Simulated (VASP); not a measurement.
Geometry relaxation of TaN (part 1 of 2)

TaN (Fm-3m, 2 atoms in the cell), computed with Kohn-Sham DFT of a periodic cell, r2SCAN with rVV10, VASP PAW PBE potentials, recommended, no spin polarisation (VASP 6.6.1).

The structure was built on a prototype by a generator; it need not be a known phase. It belongs to a series of runs on one base structure; here: ladder = r2scan-rvv10.

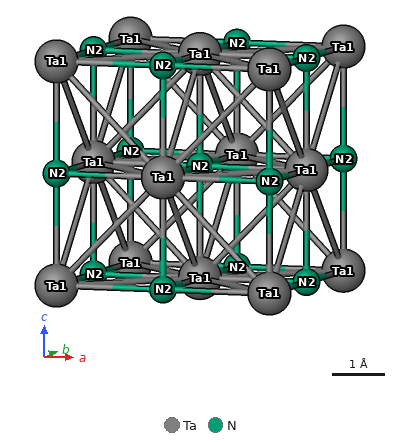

*The structure as given in the input (ball-and-stick view of the cell 4 times as large as that of the calculation, set on its symmetry axes, seen slightly off an axis; atoms are numbered from 1 in the order of the input).*

Near neighbours in the crystal (not all of them lie inside the picture): Ta has 6 N at 2.19 Å and 12 Ta at 3.10 Å; N has 6 Ta at 2.19 Å.

Summary:

| quantity | value |
| --- | --- |
| outcome | converged |
| space group (tolerance 0.01 Å) | Fm-3m (225) |
| electrons treated | 16 |
| free energy | −59.3987 eV |
| Fermi energy | 9.595 eV |
| gap on the k-point mesh | none (metallic) |
| pressure | 0.01 GPa |
| final volume | 21.27 Å³ |
| largest force (length of the vector) at the end | under 0.001 eV/Å |
| final cell | a = 3.110 Å, b = 3.110 Å, c = 3.110 Å, α = 60.00°, β = 60.00°, γ = 60.00° |
| hardware | 1 thread of Intel Xeon (Sapphire Rapids), 176 GiB of memory available, shared host |
| wall time | 7.9 min |
| peak memory | 0.32 GiB |

Spin–orbit coupling is left out, which matters for Ta.

INCAR:
```
PREC     = Accurate       # precision mode
ENCUT    = 600            # plane-wave cutoff, eV
EDIFF    = 1E-6           # SCF threshold, eV
ISMEAR   = 1              # smearing method
SIGMA    = 0.1            # smearing width, eV
LREAL    = False          # projectors in reciprocal space
LASPH    = True           # aspherical terms in the spheres
NELM     = 120            # most SCF steps
ALGO     = Normal         # electronic algorithm
ISIF     = 3              # what is computed and relaxed
LWAVE    = False          # write WAVECAR
LCHARG   = False          # write CHGCAR
METAGGA  = R2SCAN         # meta-GGA
LMIXTAU  = True         
LUSE_VDW = True         
IVDW_NL  = 2            
BPARAM   = 11.95        
CPARAM   = 0.0093       
IBRION   = 2              # ionic algorithm
NSW      = 40             # ionic steps
EDIFFG   = -0.005         # ionic threshold
```

KPOINTS:
```
regular mesh
0
Gamma
  16 16 16
```

POSCAR:
```
TaN
1.0
    0.0000000000      2.1950000000      2.1950000000
    2.1950000000      0.0000000000      2.1950000000
    2.1950000000      2.1950000000      0.0000000000
Ta N
1 1
Direct
    0.0000000000      0.0000000000      0.0000000000
    0.5000000000      0.5000000000      0.5000000000
```

Command:
```bash
cat potpaw_PBE.64/Ta_pv/POTCAR potpaw_PBE.64/N/POTCAR > POTCAR
mpirun -np 1 vasp_std > vasp.out
```

OSZICAR:
```
N       E                     dE             d eps       ncg     rms          rms(c)
DAV:   1     0.688751817110E+02    0.68875E+02   -0.10171E+04  3480   0.160E+03
DAV:   2    -0.621278404018E+02   -0.13100E+03   -0.12534E+03  4032   0.383E+02
DAV:   3    -0.668726277141E+02   -0.47448E+01   -0.46037E+01  4476   0.721E+01
DAV:   4    -0.669382865022E+02   -0.65659E-01   -0.65359E-01  3940   0.768E+00
DAV:   5    -0.669393875333E+02   -0.11010E-02   -0.11007E-02  4616   0.737E-01    0.253E+01
DAV:   6    -0.587340857888E+02    0.82053E+01   -0.96196E+00  4172   0.355E+01    0.956E+00
DAV:   7    -0.595261320364E+02   -0.79205E+00   -0.51668E-01  3824   0.739E+00    0.630E+00
DAV:   8    -0.581488112334E+02    0.13773E+01   -0.68799E-01  4272   0.878E+00    0.168E+00
DAV:   9    -0.594185726509E+02   -0.12698E+01   -0.28298E-01  3992   0.599E+00    0.144E+00
DAV:  10    -0.594140674947E+02    0.45052E-02   -0.60839E-03  4036   0.705E-01    0.119E+00
DAV:  11    -0.594042846663E+02    0.97828E-02   -0.31831E-03  4024   0.543E-01    0.911E-01
DAV:  12    -0.593979713396E+02    0.63133E-02   -0.50139E-02  4128   0.177E+00    0.940E-02
DAV:  13    -0.593978578182E+02    0.11352E-03   -0.17065E-03  3544   0.447E-01    0.116E-01
DAV:  14    -0.593978939521E+02   -0.36134E-04   -0.21903E-04  4220   0.154E-01    0.863E-02
DAV:  15    -0.593978785443E+02    0.15408E-04   -0.22663E-04  3976   0.149E-01    0.611E-02
DAV:  16    -0.593979165371E+02   -0.37993E-04   -0.30495E-04  4108   0.161E-01    0.362E-02
DAV:  17    -0.593979140110E+02    0.25260E-05   -0.21073E-05  3892   0.477E-02    0.277E-02
DAV:  18    -0.593979153072E+02   -0.12962E-05   -0.47394E-06  4244   0.189E-02    0.123E-02
DAV:  19    -0.593979159229E+02   -0.61566E-06   -0.84615E-07  1808   0.992E-03
   1 F= -.59397916E+02 E0= -.59397599E+02  d E =-.593979E+02
       N       E                     dE             d eps       ncg     rms          rms(c)
DAV:   1    -0.594173284881E+02   -0.19413E-01   -0.86269E-01  3592   0.124E+01    0.177E+00
DAV:   2    -0.593966766053E+02    0.20652E-01   -0.36502E-02  3660   0.202E+00    0.708E-01
DAV:   3    -0.593934060878E+02    0.32705E-02   -0.13227E-02  3800   0.149E+00    0.137E-01
DAV:   4    -0.593943033732E+02   -0.89729E-03   -0.14708E-03  4344   0.412E-01    0.820E-02
DAV:   5    -0.593943846242E+02   -0.81251E-04   -0.65631E-04  4404   0.200E-01    0.551E-02
DAV:   6    -0.593943016756E+02    0.82949E-04   -0.15657E-04  4052   0.130E-01    0.150E-02
DAV:   7    -0.593943736372E+02   -0.71962E-04   -0.98343E-05  3752   0.117E-01    0.114E-02
DAV:   8    -0.593943831730E+02   -0.95358E-05   -0.10606E-05  3756   0.385E-02    0.107E-02
DAV:   9    -0.593943848495E+02   -0.16765E-05   -0.38131E-06  3404   0.160E-02    0.297E-03
DAV:  10    -0.593943848202E+02    0.29336E-07   -0.56555E-07  1796   0.734E-03
   2 F= -.59394385E+02 E0= -.59394057E+02  d E =0.353110E-02
       N       E                     dE             d eps       ncg     rms          rms(c)
DAV:   1    -0.594101499147E+02   -0.15765E-01   -0.42587E-01  3572   0.865E+00    0.126E+00
DAV:   2    -0.593998505625E+02    0.10299E-01   -0.18066E-02  3628   0.144E+00    0.500E-01
DAV:   3    -0.593981082598E+02    0.17423E-02   -0.65416E-03  3788   0.106E+00    0.980E-02
DAV:   4    -0.593986040229E+02   -0.49576E-03   -0.72767E-04  4324   0.295E-01    0.609E-02
DAV:   5    -0.593986560069E+02   -0.51984E-04   -0.31793E-04  4420   0.141E-01    0.394E-02
DAV:   6    -0.593986328243E+02    0.23183E-04   -0.74990E-05  4064   0.899E-02    0.109E-02
DAV:   7    -0.593986554989E+02   -0.22675E-04   -0.45936E-05  3768   0.806E-02    0.807E-03
DAV:   8    -0.593986628040E+02   -0.73051E-05   -0.50575E-06  3736   0.271E-02    0.774E-03
DAV:   9    -0.593986624882E+02    0.31582E-06   -0.20735E-06  2980   0.120E-02
   3 F= -.59398662E+02 E0= -.59398342E+02  d E =-.746565E-03
```

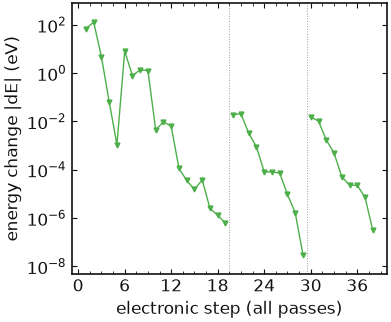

*Convergence of the self-consistent field: energy change |dE| against the electronic step. Each stretch between dotted lines is the SCF of one geometry step of a relaxation.*

The 3 ionic steps take 9 to 19 electronic steps each. The density is held fixed in the first few steps, and dE rises again when its update begins.

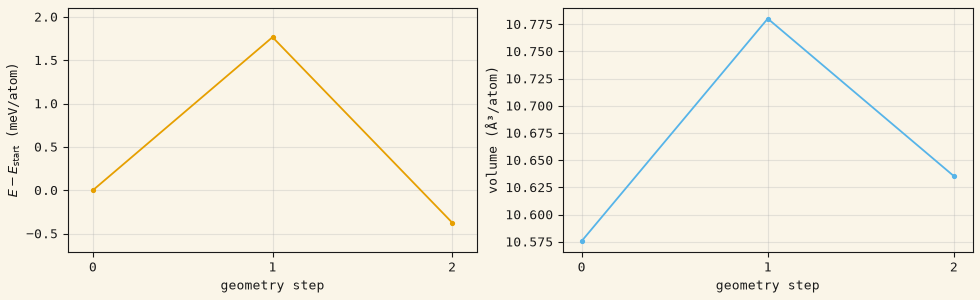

*Progress of the relaxation, step by step (steps are counted from 0).*

No atom moves by more than 0.005 Å relative to the cell. The volume changes by +0.6 %, with a = b = c 4.390 → 4.398 Å (+0.2 %). Among the contacts that change: Ta1–Ta1 3.104 → 3.110 Å, Ta1–N2 2.195 → 2.199 Å. The space group stays Fm-3m (No. 225). Over 2 geometry steps the energy falls by 0.4 meV per atom. All forces vanish by symmetry, so only the cell relaxes. (Atoms are counted from 1 in the order of the input.)

Parts of OUTCAR:
```
PREC = Accurate
   ENCUT = 600
   EDIFF = 1E-6
   ISMEAR = 1
   LREAL = False
   LASPH = True
   NELM = 120
   ISIF = 3
   METAGGA = R2SCAN
   IVDW_NL = 2
   BPARAM = 11.95
   IBRION = 2
   NSW = 40
   EDIFFG = -0.005

 ion  position               nearest neighbor table
   1  0.000  0.000  0.000-   2 2.19   2 2.19   2 2.19   2 2.19   2 2.19   2 2.19
   2  0.500  0.500  0.500-   1 2.19   1 2.19   1 2.19   1 2.19   1 2.19   1 2.19

  LATTYP: Found a face centered cubic cell.
 ALAT       =     4.3900000000

  Lattice vectors:

 A1 = (   0.0000000000,   2.1950000000,   2.1950000000)
 A2 = (   2.1950000000,   0.0000000000,   2.1950000000)
 A3 = (   2.1950000000,   2.1950000000,   0.0000000000)

Analysis of symmetry for initial positions (statically):
=====================================================================
 Subroutine PRICEL returns:
 Original cell was already a primitive cell.

 Routine SETGRP: Setting up the symmetry group for a
 face centered cubic supercell.

 Subroutine GETGRP returns: Found 48 space group operations
 (whereof 48 operations were pure point group operations)
 out of a pool of 48 trial point group operations.

The static configuration has the point symmetry O_h .

Analysis of symmetry for dynamics (positions and initial velocities):
=====================================================================
 Subroutine PRICEL returns:
 Original cell was already a primitive cell.

 Routine SETGRP: Setting up the symmetry group for a
 face centered cubic supercell.

 Subroutine GETGRP returns: Found 48 space group operations
 (whereof 48 operations were pure point group operations)
 out of a pool of 48 trial point group operations.

The dynamic configuration has the point symmetry O_h .

 Subroutine INISYM returns: Found 48 space group operations
 (whereof 48 operations are pure point group operations),
 and found     1 'primitive' translations

----------------------------------------------------------------------------------------

                                     Primitive cell

  volume of cell :      21.1511

  direct lattice vectors                    reciprocal lattice vectors
     0.000000000  2.195000000  2.195000000    -0.227790433  0.227790433  0.227790433
     2.195000000  0.000000000  2.195000000     0.227790433 -0.227790433  0.227790433
     2.195000000  2.195000000  0.000000000     0.227790433  0.227790433 -0.227790433

  length of vectors
     3.104198769  3.104198769  3.104198769     0.394544603  0.394544603  0.394544603

  position of ions in fractional coordinates (direct lattice)
     0.000000000  0.000000000  0.000000000
     0.500000000  0.500000000  0.500000000

  ion indices of the primitive-cell ions
   primitive index   ion index
                 1           1
                 2           2

----------------------------------------------------------------------------------------

 KPOINTS: regular mesh

Automatic generation of k-mesh.
 Grid dimensions read from file:
 generate k-points for:   16   16   16

 Generating k-lattice:

  Cartesian coordinates                     Fractional coordinates (reciprocal lattice)
    -0.014236902  0.014236902  0.014236902     0.062500000  0.000000000  0.000000000
     0.014236902 -0.014236902  0.014236902     0.000000000  0.062500000  0.000000000
     0.014236902  0.014236902 -0.014236902     0.000000000  0.000000000  0.062500000

  Length of vectors
     0.024659038  0.024659038  0.024659038

  Shift w.r.t. Gamma in fractional coordinates (k-lattice)
     0.000000000  0.000000000  0.000000000

 Subroutine IBZKPT returns following result:
 ===========================================

 Found    145 irreducible k-points:

 Following reciprocal coordinates:
            Coordinates               Weight
  0.000000  0.000000  0.000000      1.000000
  0.062500  0.000000  0.000000      8.000000
  0.125000  0.000000  0.000000      8.000000
  0.187500  0.000000  0.000000      8.000000
  0.250000  0.000000  0.000000      8.000000
  0.312500  0.000000  0.000000      8.000000
  0.375000  0.000000  0.000000      8.000000
  0.437500  0.000000  0.000000      8.000000
  0.500000  0.000000  0.000000      4.000000
  0.062500  0.062500  0.000000      6.000000
  0.125000  0.062500  0.000000     24.000000
  0.187500  0.062500  0.000000     24.000000
  0.250000  0.062500  0.000000     24.000000
  0.312500  0.062500  0.000000     24.000000
  0.375000  0.062500  0.000000     24.000000
  0.437500  0.062500  0.000000     24.000000
  0.500000  0.062500  0.000000     24.000000
 -0.437500  0.062500  0.000000     24.000000
 -0.375000  0.062500  0.000000     24.000000
 -0.312500  0.062500  0.000000     24.000000
 -0.250000  0.062500  0.000000     24.000000
 -0.187500  0.062500  0.000000     24.000000
 -0.125000  0.062500  0.000000     24.000000
 -0.062500  0.062500  0.000000     12.000000
 [... further k-points ...]
```
